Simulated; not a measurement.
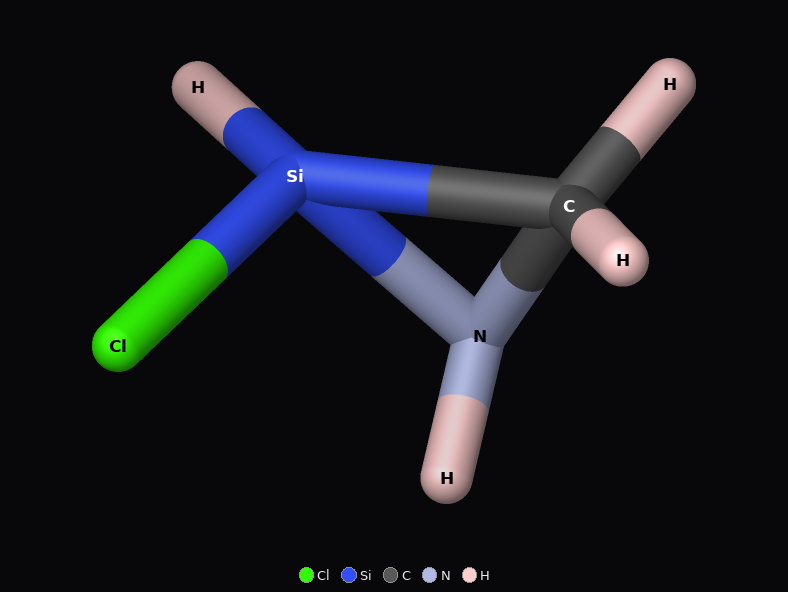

The structure as it stands in the input.

Input file:

```yaml
crystal:
  periodic: [false, false, false]
  atoms:
    - {symbol: Cl, position_ang: [-2.226700, 0.661400, -0.406600]}
    - {symbol: Si, position_ang: [-0.253400, 0.727500, -0.565400]}
    - {symbol: C, position_ang: [0.624200, -0.116000, 0.775200]}
    - {symbol: N, position_ang: [0.325000, -0.872100, -0.366500]}
    - {symbol: H, position_ang: [0.312300, 1.107600, -1.896000]}
    - {symbol: H, position_ang: [1.708400, 0.130800, 0.875300]}
    - {symbol: H, position_ang: [0.148600, -0.274600, 1.718300]}
    - {symbol: H, position_ang: [-0.546100, -1.421800, -0.190000]}
basis:
  gaussian: {orbitals: def2-SVP}
hamiltonian: {xc: pbe, dispersion: d4}
relax: {f_tol: 0.03, max_steps: 200}
```

It was started with:

```sh
dft run in.yaml --threads 2 --pin off --events-out ev --progress --plain --max-ram 4352MiB
```

Output (its end):

```
mean field -22971.90169504 eV, -844.2018163786 hartree, gradient 2.7e-5 eV, S^2 0.000000; 1 other end points of the search recorded, 0 dependent functions left out
the calculation of the forces begins
reference -22971.90172635 eV, -844.2018175290 hartree; 24, 24 occupied and 60, 60 virtual orbitals, 953 factors
Total energy: -22972.07642334 eV, -844.2082375251 hartree
Atom 0 at    -2.301821     1.093136    -0.400023 Å, force     0.006505    -0.003072    -0.000910 eV/Å
Atom 1 at    -0.306643     0.581037    -0.692972 Å, force    -0.012417     0.022719    -0.005306 eV/Å
Atom 2 at     0.632319    -0.062604     0.770964 Å, force    -0.002811    -0.000866     0.011184 eV/Å
Atom 3 at     0.276993    -0.999556    -0.348267 Å, force     0.005076    -0.011314    -0.011104 eV/Å
Atom 4 at     0.195774     1.291700    -1.901210 Å, force    -0.000595    -0.002113     0.003127 eV/Å
Atom 5 at     1.717348     0.075200     0.948583 Å, force     0.002461    -0.002512     0.000314 eV/Å
Atom 6 at     0.054244    -0.140656     1.716161 Å, force     0.001089     0.003279    -0.004756 eV/Å
Atom 7 at    -0.175914    -1.895458    -0.148937 Å, force     0.000692    -0.006120     0.007450 eV/Å
Dipole moment:     0.056769    -0.095556     0.071691 e Å
```

Timing: the run behind this (8 atoms in its input) took 18 s of wall time on 2 threads of Intel Xeon Platinum 8259CL. The host was shared, and the program was a development build.
